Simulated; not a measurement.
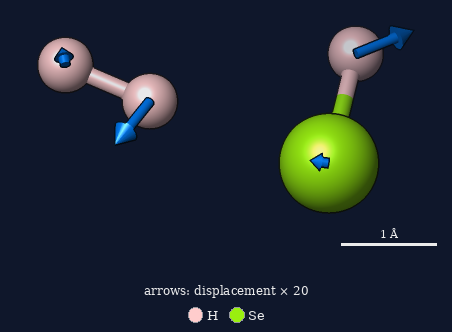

This is a constrained relaxation of H₃Se (multiplicity 2). The starting structure is drawn; blue arrows show the displacements, magnified 20 times. The two geometries are superimposed by the best rigid fit.

A ball-and-stick model, seen at a tilt.

The reaction that was planned forms H1–H3 and breaks H1–Se2 (atoms numbered from 1 in input order).

Level of theory: UKS PBE0-D4/def2-SVP. (held fixed: the distance between atoms 1 (H) and 3 (H), the distance between atoms 1 (H) and 2 (Se), counting from 1; force threshold 0.08 eV/Å; at most 120 steps)

**What happened in the run?**

The largest moves after the best rigid fit, 0.037 Å, are those of H atoms. Largest moves by element: H 0.037 Å, Se 0.011 Å. Near-neighbour distances that change, for instance: H–Se 1.446 → 1.473 Å. The optimiser took 3 steps. The run took roughly 7 core-seconds on a shared host.
